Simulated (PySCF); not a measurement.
# CH8O2Si2 (SMILES CO[SiH2]O[SiH3]): what the fields show

Input

```
{"job": {"xc": "B3LYP", "basis": "pcSseg-1", "solvent": "benzene", "kind": "nmr", "pop": true}, "charge": 0, "multiplicity": 1}
C     -2.416785     0.284351     0.564367
O     -1.037988     0.226720     0.374128
Si    -0.226109    -0.300751    -0.922571
O      1.327056    -0.117702    -0.549190
Si     2.643195     0.020330     0.383114
H     -2.605134     0.717968     1.547281
H     -2.891210     0.905290    -0.199745
H     -2.858797    -0.714383     0.521039
H     -0.465594     0.536988    -2.095180
H     -0.475269    -1.720553    -1.167826
H      3.189472    -1.328840     0.531930
H      2.282603     0.593437     1.678172
H      3.530170     0.897630    -0.378358
```

Launched as:

```sh
OMP_NUM_THREADS=1 python ens_run.py task.json out
```

Geometry: GFN2-xTB.

All numbers below come from B3LYP/pcSseg-1, SCF density, in a benzene solvent model, non-relativistic (PySCF 2.14.0).

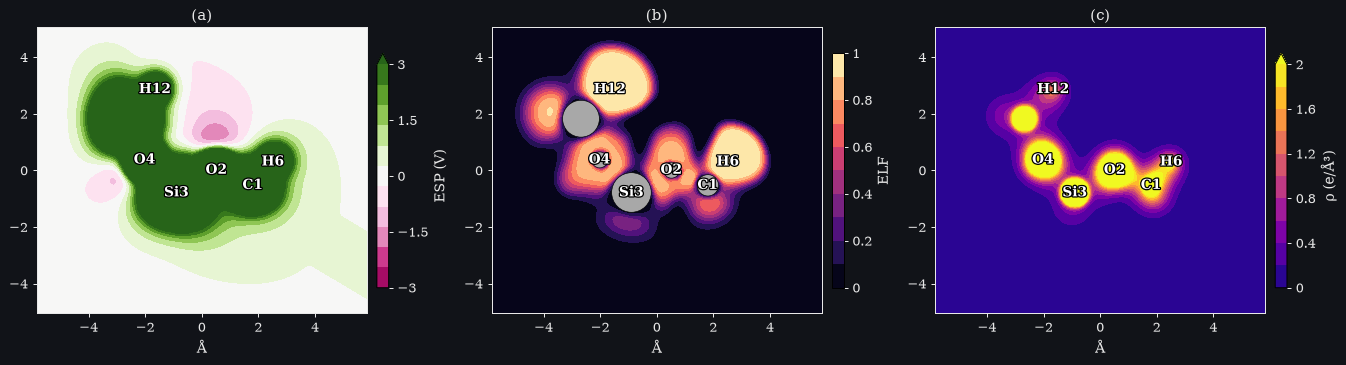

Figure 1. (a) molecular electrostatic potential; (b) electron localisation function; (c) total electron density on the plane of atoms O2, Si3 and O4. Grey discs cover the atomic cores in the ELF map.

Question: Interpret the plot.

Answer: The plane passes through C, O, Si and H nuclei. C–O (1.39 Å): ρ is about 2.1 e/Å³ halfway, with its minimum of 1.8 e/Å³ about 0.5 Å from C; the ELF peaks at about 0.90 between the atoms; a shared but strongly polarised pair. Si–O (1.61 Å): ρ at the midpoint is about 1.2 e/Å³; the ELF peaks at about 0.85 between the atoms (a short, strongly polar bond). C–H (1.09 Å): the density is about 2.1 e/Å³ at the midpoint; the ELF climbs to about 1 towards the hydrogen, as it does in any bond to H (a covalent bond by its length). The ELF also peaks beside O4 and O2, away from the bonds: lone-pair regions. In this plane, outside the dense part of the molecule, the potential is most negative (−1.8 V) near O2.

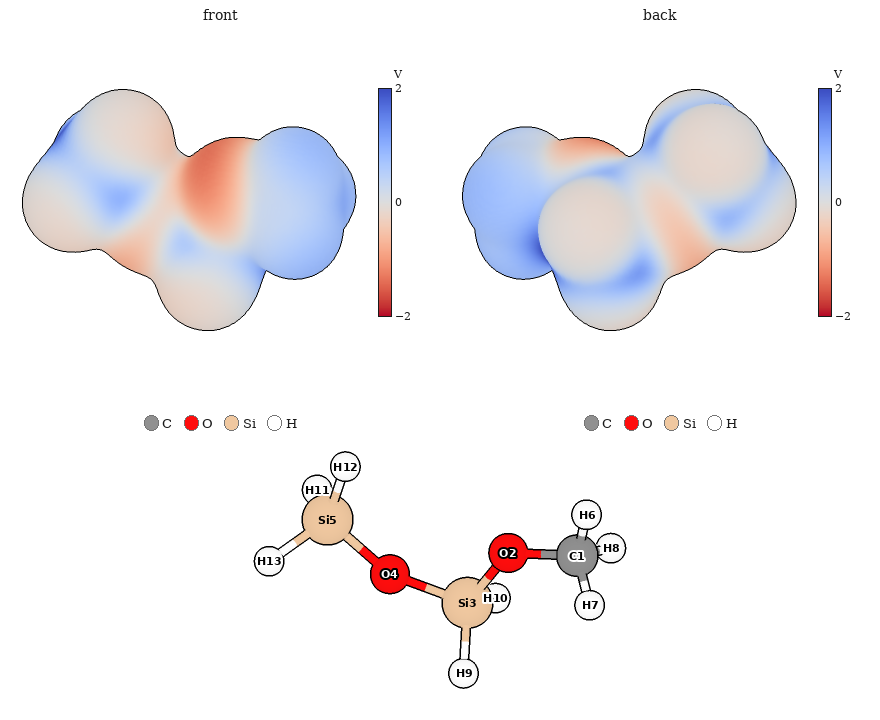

Figure 2. The electrostatic potential painted on the density surface at 0.002 e/bohr³, seen from the front and from behind; red is negative and blue positive. The bare structure is drawn below in the same view.

Question: Where is the surface potential most negative and most positive?

Answer: The most negative region (about −1.3 V) lies over O2, the most positive (about +1.8 V) over Si3 and Si5. O2 is a likely acceptor of a hydrogen bond.

Question: How polar is the molecule by this calculation?

Answer: Its dipole moment is 1.50 D.

Timing: the B3LYP/pcSseg-1 NMR shielding run behind this (13 atoms in its input) took 70 s on one thread of Intel Xeon at 2.5 GHz, with a peak memory of 0.71 GiB. The host was shared, so the time is rough.
